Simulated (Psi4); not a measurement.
Run report: PF5, energy and gradient calculation

- system: PF5, multiplicity 3
- method: PBE/cc-pVDZ, UKS (Psi4 1.11)

The run did not end well. The geometry is that of the parent species in another charge or spin state. The geometry comes from this level: PBE0-D4/def2-TZVP.

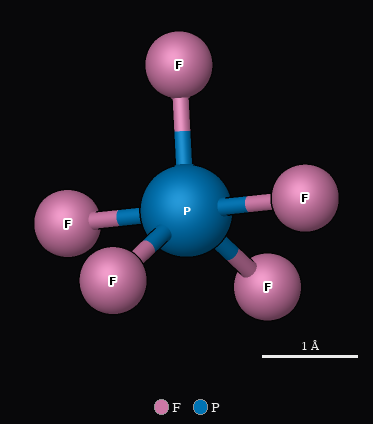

Fig. 1: The structure (ball-and-stick view, seen at a tilt). Bond lengths as drawn: F–P 1.54 to 1.58 Å.

What the run reported:

| quantity | value |
| --- | --- |
| outcome | not converged |
| hardware | 1 thread of Intel Xeon (Granite Rapids), 32 GiB of memory available, shared host |
| wall time | 1.9 min |
| peak memory | 1.1 GiB |

Diagnosis:

The run did not converge: “psi4.driver.p4util.exceptions.SCFConvergenceError: Could not converge SCF iterations in 150 iterations.” Its last values are not results. Further notes kept with the run: occupations held by overlap or a lasting level shift; may not be the lowest state.

The input (job.py):
```python
import psi4

psi4.set_memory('2200 MB')
psi4.set_num_threads(1)
psi4.core.set_output_file('f5p.out', False)

mol = psi4.geometry("""
0 3
F
P 1 1.54191
F 2 1.541915 1 119.99946
F 2 1.578995 1 89.99987 3 -90.00021
F 2 1.541923 1 120.00074 4 -89.99978
F 2 1.578994 1 90.00013 4 -179.99964
units angstrom
symmetry c1
""")

psi4.set_options({
    'basis': 'cc-pVDZ',
    'reference': 'uks',
    'puream': True,
    'e_convergence': 1e-09,
    'd_convergence': 1e-06,
    'scf_type': 'pk',
    'dft_radial_points': 99,
    'dft_spherical_points': 590,
    'maxiter': 150,
    'level_shift': 0.3,
    'level_shift_cutoff': 1e-09,
})

e, wfn = psi4.gradient('pbe', molecule=mol, return_wfn=True)
psi4.oeprop(wfn, 'DIPOLE', 'QUADRUPOLE', 'LOWDIN_CHARGES', title='PBE')
print('gradient / Eh bohr^-1')
print(e.np.round(6))
print(f'energy = {wfn.energy():.10f} Eh')
```

Launch command:
```bash
python job.py
```

Log:
```
gradient() will perform analytic gradient computation.

   => Loading Basis Set <=

    Name: CC-PVDZ
    Role: ORBITAL
    Keyword: BASIS

         ---------------------------------------------------------
                                   SCF
                              UKS Reference
                        1 Threads,   2098 MiB Core
         ---------------------------------------------------------

  ==> Geometry <==

    Molecular point group: c1
    Full point group: C1

    Geometry (in Angstrom), charge = 0, multiplicity = 3:

       Center              X                  Y                   Z               Mass
    ------------   -----------------  -----------------  -----------------  -----------------
         F            0.000000185972     0.000000056429    -1.541912060408    18.998403162730
         P            0.000000185972     0.000000056429    -0.000002060408    30.973761998420
         F            0.000000185972    -1.335344770092     0.770942854298    18.998403162730
         F           -1.578994814014     0.000005843748    -0.000005643034    18.998403162730
         F           -0.000000047088     1.335334587692     0.770976686084    18.998403162730
         F            1.578994185962     0.000004190225     0.000001522216    18.998403162730

  Running in c1 symmetry.

  Rotational constants: A =      0.12440  B =      0.10375  C =      0.10375 [cm^-1]
  Rotational constants: A =   3729.55843  B =   3110.27324  C =   3110.24572 [MHz]
  Nuclear repulsion =  407.732984430392150

  Charge       = 0
  Multiplicity = 3
  Electrons    = 60
  Nalpha       = 31
  Nbeta        = 29

  ==> Algorithm <==

  SCF Algorithm Type is PK.
  DIIS enabled.
  MOM disabled.
  Fractional occupation disabled.
  Guess Type is SAD.
  Energy threshold   = 1.00e-09
  Density threshold  = 1.00e-06
  Integral threshold = 1.00e-12

  ==> Primary Basis <==

  Basis Set: CC-PVDZ
    Blend: CC-PVDZ
    Number of shells: 38
    Number of basis functions: 88
    Number of Cartesian functions: 94
    Spherical Harmonics?: true
    Max angular momentum: 2

  ==> DFT Potential <==

   => LibXC <=

    Version 7.1.2

   => Composite Functional: PBE <=

    PBE GGA Exchange-Correlation Functional

    Deriv               =              1
    GGA                 =           TRUE
    Meta                =          FALSE

    Exchange Hybrid     =          FALSE
    MP2 Hybrid          =          FALSE

   => Exchange Functionals <=

    1.0000     XC_GGA_X_PBE

   => Correlation Functionals <=

    1.0000     XC_GGA_C_PBE

   => LibXC Density Thresholds  <==

    XC_GGA_C_PBE:  1.00E-12
    XC_GGA_X_PBE:  1.00E-15

   => Molecular Quadrature <=

    Radial Scheme          =       TREUTLER
    Pruning Scheme         =           NONE
    Nuclear Scheme         =       TREUTLER

    Blocking Scheme        =         OCTREE
    BS radius alpha        =              1
    Pruning alpha          =              1
    Radial Points          =             99
    Spherical Points       =            590
    Total Points           =         334092
    Total Blocks           =           2496
    Max Points             =            256
    Max Functions          =             88
    Weights Tolerance      =       1.00E-15

  ==> Integral Setup <==

  Using in-core PK algorithm.
   Calculation information:
      Number of atoms:                   6
      Number of AO shells:              38
      Number of primitives:            160
      Number of atomic orbitals:        94
      Number of basis functions:        88

      Integral cutoff                 1.00e-12
      Number of threads:                 1

  Performing in-core PK
  Using 15338972 doubles for integral storage.
  We computed 256409 shell quartets total.
  Whereas there are 274911 unique shell quartets.

  ==> DiskJK: Disk-Based J/K Matrices <==

    J tasked:                  Yes
    K tasked:                   No
    wK tasked:                  No
    Memory [MiB]:              896
    Schwarz Cutoff:          1E-12

  Cached 100.0% of DFT collocation blocks in 0.661 [GiB].

  Minimum eigenvalue in the overlap matrix is 2.7716783658E-02.
  Reciprocal condition number of the overlap matrix is 8.4645186339E-03.
    Using symmetric orthogonalization.

  ==> Pre-Iterations <==

  SCF Guess: Superposition of Atomic Densities via on-the-fly atomic UHF (no occupation information).

   -------------------------
    Irrep   Nso     Nmo
   -------------------------
     A         88      88
   -------------------------
    Total      88      88
   -------------------------

  ==> Iterations <==

                        Total Energy        Delta E     RMS |[F,P]|

   @UKS iter SAD:  -840.21623636436880   -8.40216e+02   0.00000e+00
   @UKS iter   1:  -839.61843481161895    5.97802e-01   6.31562e-03 ADIIS/DIIS/SHIFT
   @UKS iter   2:  -839.61693452339728    1.50029e-03   6.60626e-03 ADIIS/DIIS/SHIFT
   @UKS iter   3:  -839.71039179366653   -9.34573e-02   1.36116e-03 ADIIS/DIIS/SHIFT
   @UKS iter   4:  -839.71483241952456   -4.44063e-03   3.37064e-04 ADIIS/DIIS/SHIFT
   @UKS iter   5:  -839.71522673594154   -3.94316e-04   6.70611e-05 DIIS/SHIFT
   @UKS iter   6:  -839.71529316292288   -6.64270e-05   4.74177e-05 DIIS/SHIFT
   @UKS iter   7:  -839.71534683168079   -5.36688e-05   4.07900e-05 DIIS/SHIFT
   @UKS iter   8:  -839.71539398535720   -4.71537e-05   3.81716e-05 DIIS/SHIFT
   @UKS iter   9:  -839.71543628188704   -4.22965e-05   3.03258e-05 DIIS/SHIFT
[... 131 lines of further cycles ...]
   @UKS iter 141:  -839.71593519493786   -5.57236e-09   5.30843e-07 DIIS/SHIFT
   @UKS iter 142:  -839.71593519032444    4.61341e-09   1.61092e-06 DIIS/SHIFT
   @UKS iter 143:  -839.71593519286716   -2.54272e-09   1.44215e-06 DIIS/SHIFT
   @UKS iter 144:  -839.71593518704367    5.82349e-09   2.10677e-06 DIIS/SHIFT
   @UKS iter 145:  -839.71593518146551    5.57816e-09   2.54740e-06 DIIS/SHIFT
   @UKS iter 146:  -839.71593519028170   -8.81619e-09   1.90094e-06 DIIS/SHIFT
   @UKS iter 147:  -839.71593520253691   -1.22552e-08   5.00725e-07 DIIS/SHIFT
   @UKS iter 148:  -839.71593520502051   -2.48360e-09   3.79467e-07 DIIS/SHIFT
   @UKS iter 149:  -839.71593520713282   -2.11230e-09   2.67606e-07 DIIS/SHIFT
   @UKS iter 150:  -839.71593520875501   -1.62220e-09   1.83431e-07 DIIS/SHIFT

PsiException: Could not converge SCF iterations in 150 iterations.

  Failed to converge.
```

Standard output:
```
psi4.driver.p4util.exceptions.SCFConvergenceError: Could not converge SCF iterations in 150 iterations.
```
